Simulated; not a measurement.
# AlCl₃ monolayer: electron bands

AlCl₃ monolayer, a = 5.952 Å in the plane. The bands below were taken from a PBE calculation by the program (a plane-wave cutoff of 420 eV and 12 × 12 × 1 k-points). Zero is the top of the valence band.

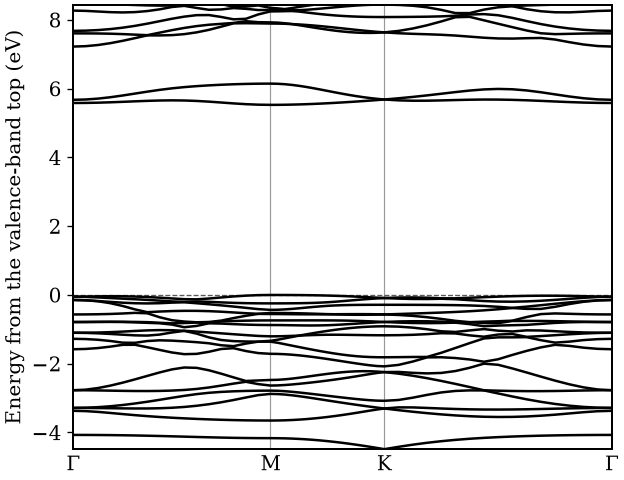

**Where on the path does the valence band peak?** At M.

**Where is the bottom of the conduction band?** At M.

**Is the gap on this path direct, and how large is it?** Direct, 5.53 eV.

PBE as a rule gives too small a gap, so the measured one is probably larger.

Cost of the run (SCF, bands and DOS, PBE-D3(BJ), AlCl3, 8 atoms, k-mesh 12×12×1, cutoff 420 eV): 50 s of wall time on 2 threads of Arm Neoverse V1, shared host.
